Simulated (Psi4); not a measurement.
# A workflow on BNH3ClO (SMILES NB(O)Cl), part 3 of 3

Psi4 1.11. The steps go on from the part before.

## 6. The doublet anion: a structure relaxation at UPBE/def2-SVPD (density fitting) (run 5)

The input, job.py:

```python
import psi4

psi4.set_memory('1600 MB')
psi4.set_num_threads(1)
psi4.core.set_output_file('output.dat', False)

m = psi4.geometry("""
-1 2
N
B 1 1.404506
O 2 1.371381 1 120.8388
Cl 2 1.808592 3 119.99706 1 179.97982
H 1 1.014889 2 123.15156 3 179.98863
H 1 1.017498 5 115.08564 2 179.99772
H 3 0.970194 2 113.29082 1 -179.9879
units angstrom
symmetry c1
""")

psi4.set_options({
    'reference': 'uks',
    'geom_maxiter': 50,
})

e = psi4.optimize("pbe/def2-SVPD", molecule=m)
print(f'pbe/def2-SVPD energy: {e:.10f} Eh')
print(m.to_string(dtype='xyz', units='Angstrom'))
for k, v in sorted(psi4.core.scalar_variables().items()):
    print(f'{k:45s} {v:18.10f}')
```

On the command line:

```console
$ python job.py
```

output.dat:

```text
gradient() will perform analytic gradient computation.

   => Loading Basis Set <=

    Name: DEF2-SVPD
    Role: ORBITAL
    Keyword: BASIS

         ---------------------------------------------------------
                                   SCF
                              UKS Reference
                        1 Threads,   1525 MiB Core
         ---------------------------------------------------------

  ==> Geometry <==

    Molecular point group: c1
    Full point group: C1

    Geometry (in Angstrom), charge = -1, multiplicity = 2:

       Center              X                  Y                   Z               Mass
    ------------   -----------------  -----------------  -----------------  -----------------
         N            0.000247025886    -0.447079852109    -1.659501900599    14.003074004430
         B            0.000247025886    -0.447079852109    -0.254995900599    11.009305360000
         O            0.000247025886    -1.624565339258     0.448007495349    15.994914619570
         CL          -0.000304648249     1.132231908442     0.626354813422    34.968852682000
         H            0.000078409580     0.402612547979    -2.214499629535     1.007825032230
         H            0.000382031511    -1.312191894254    -2.195116796128     1.007825032230
         H            0.000058832184    -1.497124166858     1.409794950973     1.007825032230

  Running in c1 symmetry.

  Rotational constants: A =      0.31401  B =      0.15252  C =      0.10266 [cm^-1]
  Rotational constants: A =   9413.87638  B =   4572.51018  C =   3077.63878 [MHz]
  Nuclear repulsion =  143.303988841465753

  Charge       = -1
  Multiplicity = 2
  Electrons    = 41
  Nalpha       = 21
  Nbeta        = 20

  ==> Algorithm <==

  SCF Algorithm Type is DF.
  DIIS enabled.
  MOM disabled.
  Fractional occupation disabled.
  Guess Type is SAD.
  Energy threshold   = 1.00e-08
  Density threshold  = 1.00e-08
  Integral threshold = 1.00e-12

  ==> Primary Basis <==

  Basis Set: DEF2-SVPD
    Blend: DEF2-SVPD
    Number of shells: 48
    Number of basis functions: 114
    Number of Cartesian functions: 122
    Spherical Harmonics?: true
    Max angular momentum: 2

  ==> DFT Potential <==

   => LibXC <=

    Version 7.1.2

   => Composite Functional: PBE <=

    PBE GGA Exchange-Correlation Functional

    Deriv               =              1
    GGA                 =           TRUE
    Meta                =          FALSE

    Exchange Hybrid     =          FALSE
    MP2 Hybrid          =          FALSE

   => Exchange Functionals <=

    1.0000     XC_GGA_X_PBE

   => Correlation Functionals <=

    1.0000     XC_GGA_C_PBE

   => LibXC Density Thresholds  <==

    XC_GGA_C_PBE:  1.00E-12
    XC_GGA_X_PBE:  1.00E-15

   => Molecular Quadrature <=

    Radial Scheme          =       TREUTLER
    Pruning Scheme         =           NONE
    Nuclear Scheme         =       TREUTLER

    Blocking Scheme        =         OCTREE
    BS radius alpha        =              1
    Pruning alpha          =              1
    Radial Points          =             75
    Spherical Points       =            302
    Total Points           =         152228
    Total Blocks           =           1218
    Max Points             =            256
    Max Functions          =            112
    Weights Tolerance      =       1.00E-15

   => Loading Basis Set <=

    Name: (DEF2-SVPD AUX)
    Role: JKFIT
    Keyword: DF_BASIS_SCF

  ==> Integral Setup <==

  DFHelper Memory: AOs need 0.044 GiB; user supplied 0.677 GiB.
  SCF_SUBTYPE=INCORE selected. In-core MEM_DF algorithm will be used.
  Using in-core AOs.

  ==> MemDFJK: Density-Fitted J/K Matrices <==

    J tasked:                   Yes
    K tasked:                    No
    wK tasked:                   No
    Memory [MiB]:               693
    Algorithm:                 Core
    Schwarz Cutoff:           1E-12
    Mask sparsity (%):       0.4771
    Fitting Condition:        1E-10

   => Auxiliary Basis Set <=

  Basis Set: (DEF2-SVPD AUX)
    Blend: DEF2-UNIVERSAL-JKFIT
    Number of shells: 131
    Number of basis functions: 411
    Number of Cartesian functions: 490
    Spherical Harmonics?: true
    Max angular momentum: 4

  Cached 100.0% of DFT collocation blocks in 0.441 [GiB].

  Minimum eigenvalue in the overlap matrix is 7.6664062930E-05.
  Reciprocal condition number of the overlap matrix is 8.9114522144E-06.
    Using symmetric orthogonalization.

  ==> Pre-Iterations <==

  SCF Guess: Superposition of Atomic Densities via on-the-fly atomic UHF (no occupation information).

   -------------------------
    Irrep   Nso     Nmo
   -------------------------
     A        114     114
   -------------------------
    Total     114     114
   -------------------------

  ==> Iterations <==

                           Total Energy        Delta E     RMS |[F,P]|

   @DF-UKS iter SAD:  -615.95487509675786   -6.15955e+02   0.00000e+00
[... 3 lines left out ...]
   @DF-UKS iter   4:  -616.25350079104305   -6.15383e-02   3.81405e-03 DIIS/ADIIS
[... 3 lines left out ...]
   @DF-UKS iter   8:  -616.33936604827647   -4.40230e-05   3.38250e-05 DIIS
[... 3 lines left out ...]
   @DF-UKS iter  12:  -616.33937560499089   -1.13579e-08   2.82307e-07 DIIS
[... 3 lines left out ...]
   @DF-UKS iter  16:  -616.33937560606591   -4.88853e-12   4.78572e-09 DIIS
[... 11 lines left out ...]
   @S^2 Observed:                7.501824363E-01
[... 50 lines left out ...]
  @DF-UKS Final Energy:  -616.33937560606591
[... 6 lines left out ...]
    DFT Exchange-Correlation Energy =     -48.6551864562538299
[... 26 lines left out ...]
 Dipole X            :         -0.0008760            0.0005306           -0.0003454
[... 129 lines left out ...]
	                                 ==> Convergence Check <==
[... 95 lines left out ...]
    Weights Tolerance      =       1.00E-15
[... 54 lines left out ...]
   @DF-UKS iter   2:  -616.33957406456682    2.82167e-05   1.17441e-04 DIIS/ADIIS
[... 3 lines left out ...]
   @DF-UKS iter   6:  -616.33969022199494   -3.66156e-08   1.01202e-06 DIIS
[... 3 lines left out ...]
   @DF-UKS iter  10:  -616.33969023316536   -3.35376e-11   1.01736e-08 DIIS
[... 11 lines left out ...]
   @S^2 Expected:                7.500000000E-01
[... 4 lines left out ...]
    Final Occupation by Irrep:
[... 12 lines left out ...]
    Two-Electron Energy =                 427.5311938403714294
[... 3 lines left out ...]
    Total Energy =                       -616.3396902331677438
[... 70 lines left out ...]
    Weights Tolerance      =       1.00E-15
[... 60 lines left out ...]
	  Convergence Criteria     1.00e-06 *    3.00e-04 *             o    1.20e-03 *             o
[... 109 lines left out ...]
   @DF-UKS iter   1:  -616.33965267541544   -1.29145e-03   9.69102e-05 DIIS
[... 3 lines left out ...]
   @DF-UKS iter   5:  -616.33974063917299   -6.30522e-07   3.25403e-06 DIIS
[... 3 lines left out ...]
   @DF-UKS iter   9:  -616.33974071846683   -2.12594e-10   3.48525e-08 DIIS
[... 11 lines left out ...]
   @Spin Contamination Metric:   1.979880958E-04
[... 3 lines left out ...]
   @S   Observed:                5.000000000E-01
[... 13 lines left out ...]
    One-Electron Energy =               -1137.7198984802671475
[... 3 lines left out ...]
    VV10 Nonlocal Energy =                  0.0000000000000000
[... 26 lines left out ...]
 Dipole Z            :          2.8500641           -3.0699577           -0.2198936
[... 103 lines left out ...]
	   Step    Total Energy     Delta E     Max Force     RMS Force      Max Disp      RMS Disp
[... 99 lines left out ...]
   @DF-UKS iter   0:  -616.34054337987095   -6.16341e+02   1.76688e-04
[... 3 lines left out ...]
   @DF-UKS iter   4:  -616.33974556620569   -8.28020e-07   4.37334e-06 DIIS
[... 3 lines left out ...]
   @DF-UKS iter   8:  -616.33974569071779   -2.61025e-10   4.71550e-08 DIIS
[... 11 lines left out ...]
   @Spin Contamination Metric:   1.979808831E-04
[... 3 lines left out ...]
   @S   Observed:                5.000000000E-01
[... 13 lines left out ...]
    One-Electron Energy =               -1137.7046588695397986
[... 3 lines left out ...]
    VV10 Nonlocal Energy =                  0.0000000000000000
[... 26 lines left out ...]
 Dipole Z            :          2.8326936           -3.0604205           -0.2277269
[... 103 lines left out ...]
	   Step    Total Energy     Delta E     Max Force     RMS Force      Max Disp      RMS Disp
[... 99 lines left out ...]
   @DF-UKS iter   0:  -616.34013341950595   -6.16340e+02   7.59287e-05
[... 3 lines left out ...]
   @DF-UKS iter   4:  -616.33974625435576   -1.12125e-07   1.71921e-06 DIIS
[... 3 lines left out ...]
   @DF-UKS iter   8:  -616.33974627421048   -4.63842e-11   1.70040e-08 DIIS
[... 11 lines left out ...]
   @S^2 Expected:                7.500000000E-01
[... 44 lines left out ...]
    Final Occupation by Irrep:
[... 12 lines left out ...]
    Two-Electron Energy =                 427.3760677576789817
[... 3 lines left out ...]
    Total Energy =                       -616.3397462742127573
[... 1 line left out ...]
  UHF NO Occupations:
  HONO-2 :   19  A 1.9999813
  HONO-1 :   20  A 1.9999571
  HONO-0 :   21  A 1.0000000
  LUNO+0 :   22  A 0.0000429
  LUNO+1 :   23  A 0.0000187
  LUNO+2 :   24  A 0.0000094
  LUNO+3 :   25  A 0.0000069

Computation Completed

Properties will be evaluated at   0.000000,   0.000000,   0.000000 [a0]

Properties computed using the SCF density matrix

 Multipole Moments:

 ------------------------------------------------------------------------------------
     Multipole            Electronic (a.u.)      Nuclear  (a.u.)        Total (a.u.)
 ------------------------------------------------------------------------------------

 L = 1.  Multiply by 2.5417464519 to convert [e a0] to [Debye]
 Dipole X            :         -0.0023447            0.0014141           -0.0009306
 Dipole Y            :          3.9687106           -2.9178264            1.0508842
 Dipole Z            :          2.8276717           -3.0572188           -0.2295471
 Magnitude           :                                                    1.0756627

 ------------------------------------------------------------------------------------

	total time  =         11 seconds =       0.18 minutes

         ------------------------------------------------------------
                                   SCF GRAD
         ------------------------------------------------------------

  ==> Geometry <==

    Molecular point group: c1
    Full point group: C1

    Geometry (in Angstrom), charge = -1, multiplicity = 2:

       Center              X                  Y                   Z               Mass
    ------------   -----------------  -----------------  -----------------  -----------------
         N            0.000680655054    -0.470341064693    -1.648089503417    14.003074004430
         B            0.000680655054    -0.470341064693    -0.242555756020    11.009305360000
         O            0.000680655054    -1.632378036910     0.478188916872    15.994914619570
         CL          -0.000837996122     1.153899743967     0.601981894060    34.968852682000
         H            0.000207146821     0.383139194341    -2.205767672069     1.007825032230
         H            0.001027306741    -1.345913802565    -2.173516113351     1.007825032230
         H            0.000146680084    -1.494451209115     1.451675017501     1.007825032230

  Nuclear repulsion =  142.636398982200092

   => Molecular Quadrature <=

    Radial Scheme          =       TREUTLER
    Pruning Scheme         =           NONE
    Nuclear Scheme         =       TREUTLER

    Blocking Scheme        =         OCTREE
    BS radius alpha        =              1
    Pruning alpha          =              1
    Radial Points          =             75
    Spherical Points       =            302
    Total Points           =         152251
    Total Blocks           =           1213
    Max Points             =            256
    Max Functions          =            113
    Weights Tolerance      =       1.00E-15

  -Total Gradient:
     Atom            X                  Y                   Z
    ------   -----------------  -----------------  -----------------
       1       -0.000015984973     0.000099999286    -0.000085945876
       2        0.000068102621     0.000031403560     0.000079232497
       3       -0.000020825403    -0.000030076734    -0.000054713540
       4       -0.000017857309    -0.000000320363    -0.000027756242
       5       -0.000004749871    -0.000024871698     0.000006079849
       6       -0.000003689230     0.000003356016     0.000031230313
       7       -0.000004890917     0.000037782798     0.000009334393

	total time  =          3 seconds =       0.05 minutes

    			-----------------------------------------

    			 OPTKING 3.0: for geometry optimizations

    			        with contributions from

    			-----------------------------------------

	                            ===> Fragment 1 <==

	 Z (Atomic Numbers)          Masses                          Geom
	       7.000000            14.003074          0.00128625 -0.88881580 -3.11443779
	       5.000000            11.009305          0.00128625 -0.88881580 -0.45836395
	       8.000000            15.994915          0.00128625 -3.08474742  0.90364609
	      17.000000            34.968853         -0.00158358  2.18055449  1.13758091
	       1.000000             1.007825          0.00039145  0.72402815 -4.16829680
	       1.000000             1.007825          0.00194133 -2.54340848 -4.10735018
	       1.000000             1.007825          0.00027719 -2.82410349  2.74326821

	 - Coordinate -           - BOHR/RAD -       - ANG/DEG -
	 R(1,2)           =         2.656074           1.405534
	 R(1,5)           =         1.926625           1.019526
	 R(1,6)           =         1.929651           1.021127
[... 15 lines of this table left out ...]
	 D(4,2,3,7)       =        -0.000372          -0.021293

	        --- Internal Coordinate Step in ANG or DEG, aJ/ANG or AJ/DEG ---
	-------------------------------------------------------------------------------
	           Coordinate      Previous         Force          Change          New
	           ----------      --------        ------          ------        ------
	               R(1,2)       1.40553       -0.00025       -0.00004       1.40550
	               R(1,5)       1.01953        0.00034        0.00004       1.01957
	               R(1,6)       1.02113        0.00006        0.00000       1.02113
[... 15 lines of this table left out ...]
	           D(4,2,3,7)      -0.02129        0.00000        0.03658       0.01529
	-------------------------------------------------------------------------------

	                                 ==> Convergence Check <==

	Measures of convergence in internal coordinates in au.

	Criteria marked as inactive (o), active & met (*), and active & unmet ( ).

	----------------------------------------------------------------------------------------------
	   Step    Total Energy     Delta E     Max Force     RMS Force      Max Disp      RMS Disp
	----------------------------------------------------------------------------------------------
	  Convergence Criteria     1.00e-06 *    3.00e-04 *             o    1.20e-03 *             o
	----------------------------------------------------------------------------------------------
	     5    -616.33974627   -5.83e-07 *    5.89e-05 *    2.85e-05 o    1.02e-03 *    4.99e-04 o  ~
	----------------------------------------------------------------------------------------------

Next Geometry in Ang
	Fragment 1 (Ang)

	    N   0.0005480902  -0.4704837014  -1.6481132576
	    B  -0.0000465196  -0.4705067374  -0.2426165662
	    O   0.0006156077  -1.6323057365   0.4784203989
	   Cl  -0.0006668561   1.1538929495   0.6018420418
	    H   0.0004122018   0.3832319008  -2.2055119516
	    H   0.0012510231  -1.3458049408  -2.1739653268
	    H   0.0004715556  -1.4944099738   1.4518614450

    Final optimized geometry and variables:
    Molecular point group: c1
    Full point group: C1

    Geometry (in Angstrom), charge = -1, multiplicity = 2:

    N
    B             1    1.405534
    O             2    1.367407      1  121.808946
    CL            2    1.830684      3  120.718486      1  179.944713
    H             1    1.019526      2  123.161263      3  179.968212
    H             1    1.021127      5  115.870990      2  179.991325
    H             3    0.983209      2  113.744756      1 -179.966005

[set-up sections that repeat, and orbital energies of the middle runs, are left out above]
```

Standard output:

```text
Some dependencies such as QCElemental have not yet finished migration to pydantic v2. If issues are encountered please downgrade pydantic or upgrade QCElemental as appropriate
	Previous geometry is closer to target in internal coordinates, so using that one.

	Best geometry has RMS(Delta(q)) = 1.93e-07

Optimizer: Optimization complete!
pbe/def2-SVPD energy: -616.3397462742 Eh
7
-1 2 BClH3NO
N                     0.000680655054    -0.470341064693    -1.648089503417
B                     0.000680655054    -0.470341064693    -0.242555756020
O                     0.000680655054    -1.632378036910     0.478188916872
Cl                   -0.000837996122     1.153899743967     0.601981894060
H                     0.000207146821     0.383139194341    -2.205767672069
H                     0.001027306741    -1.345913802565    -2.173516113351
H                     0.000146680084    -1.494451209115     1.451675017501

CURRENT ENERGY                                   -616.3397462742
CURRENT REFERENCE ENERGY                         -616.3397462742
DD SOLVATION ENERGY                                 0.0000000000
DFT FUNCTIONAL TOTAL ENERGY                      -616.3397462742
DFT TOTAL ENERGY                                 -616.3397462742
DFT VV10 ENERGY                                     0.0000000000
DFT XC ENERGY                                     -48.6419409213
GRID ELECTRONS ALPHA                               21.0000364023
GRID ELECTRONS BETA                                20.0000009582
GRID ELECTRONS TOTAL                               41.0000373605
NUCLEAR REPULSION ENERGY                          142.6363989822
ONE-ELECTRON ENERGY                             -1137.7102720928
OPTIMIZATION ITERATIONS                             5.0000000000
PCM POLARIZATION ENERGY                             0.0000000000
PE ENERGY                                           0.0000000000
SCF ITERATION ENERGY                             -616.3397462742
SCF ITERATIONS                                      9.0000000000
SCF TOTAL ENERGY                                 -616.3397462742
TWO-ELECTRON ENERGY                               427.3760677577
XC GRID RADIAL POINTS                              75.0000000000
XC GRID SPHERICAL POINTS                          302.0000000000
XC GRID TOTAL POINTS                           152251.0000000000
```

Run time: 86 s. Hardware: 1 thread of Intel Xeon Platinum 8259CL at 2.50GHz (Skylake/Cascade Lake), shared host; peak memory 0.75 GiB.

The path in brief:

```tsv
step	energy from the first frame kept (eV)	largest force (eV/Å)
0	0.0000	0.5289
1	-0.0086	0.2666
2	-0.0099	0.0910
3	-0.0101	0.0249
4	-0.0101	0.0068
```

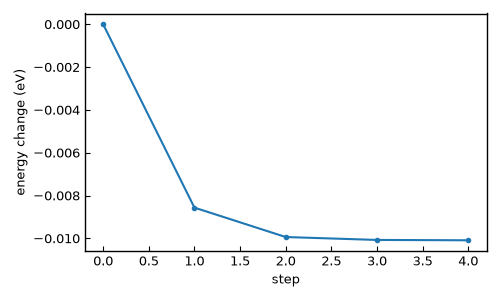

Energy along the run.

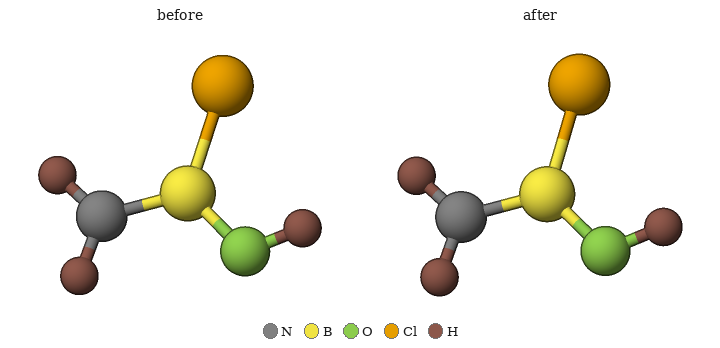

Before and after, at one scale.

After the run. Bond lengths: N1–B2 1.406 Å, B2–O3 1.367 Å, B2–Cl4 1.831 Å, N1–H5 1.020 Å, N1–H6 1.021 Å, O3–H7 0.983 Å. Angles: N1–B2–O3 121.8°, N1–B2–Cl4 117.5°, O3–B2–Cl4 120.7°, B2–N1–H5 123.2°, B2–N1–H6 121.0°, B2–O3–H7 113.7°, H5–N1–H6 115.9°.

## 7. Summary of results

This closing draws on all 3 parts.

```
                                                               quantity          value
                          run 1, PBE/def2-SVPD: total energy at the end  -616.36993 Eh
                                    run 1, PBE/def2-SVPD: dipole moment         1.29 D
                                      run 1, PBE/def2-SVPD: HOMO energy       -6.75 eV
                                      run 1, PBE/def2-SVPD: LUMO energy       -0.65 eV
                                    run 1, PBE/def2-SVPD: HOMO–LUMO gap        6.10 eV
                                    doublet cation, run 2: total energy  -615.99385 Eh
              doublet cation, run 2: HOMO energy (highest over α and β)      -13.73 eV
               doublet cation, run 2: LUMO energy (lowest over α and β)      -13.63 eV
                                            doublet cation, run 2: ⟨S²⟩          0.755
                         doublet cation, run 3: total energy at the end  -616.00080 Eh
              doublet cation, run 3: HOMO energy (highest over α and β)      -13.67 eV
               doublet cation, run 3: LUMO energy (lowest over α and β)      -13.29 eV
                                            doublet cation, run 3: ⟨S²⟩          0.754
                                     doublet anion, run 4: total energy  -616.33938 Eh
               doublet anion, run 4: HOMO energy (highest over α and β)        2.29 eV
                doublet anion, run 4: LUMO energy (lowest over α and β)        2.73 eV
                                             doublet anion, run 4: ⟨S²⟩          0.750
                          doublet anion, run 5: total energy at the end  -616.33975 Eh
               doublet anion, run 5: HOMO energy (highest over α and β)        2.29 eV
                doublet anion, run 5: LUMO energy (lowest over α and β)        2.73 eV
                                             doublet anion, run 5: ⟨S²⟩          0.750
 adiabatic electron affinity (to the doublet anion, no zero-point term)      -0.821 eV
adiabatic ionisation energy (to the doublet cation, no zero-point term)      10.045 eV
```

The adiabatic electron affinity (to the doublet anion, no zero-point term) is −0.82 eV (−18.9 kcal/mol). A negative value puts this state of the anion above the relaxed parent: the electron is not bound at this level, and such a value depends on the basis. The adiabatic ionisation energy (to the doublet cation, no zero-point term) is 10.04 eV (969 kJ/mol). The optimisation (run 1, PBE/def2-SVPD) took 4 steps and changed the energy by -0.022 eV. The optimisation (doublet cation, run 3) took 6 steps and changed the energy by -0.189 eV. The HOMO (doublet anion, run 4) lies at positive energy, 2.29 eV, as semi-local functionals often give for anions; only total energies tell whether the electron is bound.
